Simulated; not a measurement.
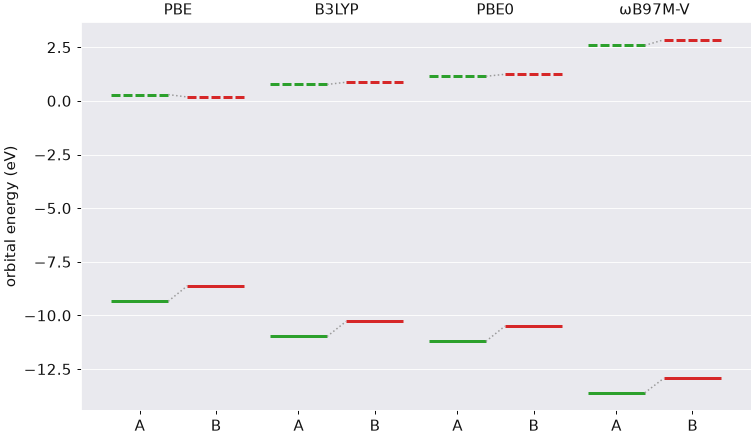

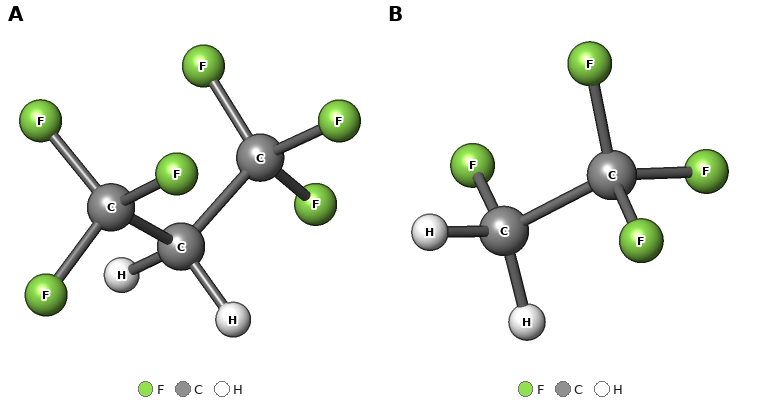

One change: A, C₃H₂F₆ (SMILES FC(F)(F)CC(F)(F)F), becomes B, C₂H₂F₄ (SMILES FCC(F)(F)F). CF₃ (bound through C) on C is replaced by F. HOMO (solid) and LUMO (dashed) computed in def2-TZVPP at PBE0-D4/def2-TZVP geometries, both minima by their frequencies, gas phase. Empty levels above zero depend strongly on the basis.

**What does the change do to HOMO and LUMO?**

PBE: the HOMO rises by 0.72 eV, the LUMO falls by 0.11 eV, and the separation goes from 9.63 to 8.81 eV. B3LYP: the HOMO rises by 0.70 eV, the LUMO rises by 0.10 eV, and the separation goes from 11.75 to 11.15 eV. PBE0: the HOMO rises by 0.71 eV, the LUMO rises by 0.09 eV, and the separation goes from 12.35 to 11.74 eV. ωB97M-V: the HOMO rises by 0.68 eV, the LUMO rises by 0.26 eV, and the separation goes from 16.19 to 15.78 eV.

**Do the functionals agree on the effect?**

Not on every direction; the HOMO shift lies between 0.68 and 0.72 eV and the LUMO shift between −0.11 and 0.26 eV, while the separations themselves differ by up to 7.0 eV between functionals.
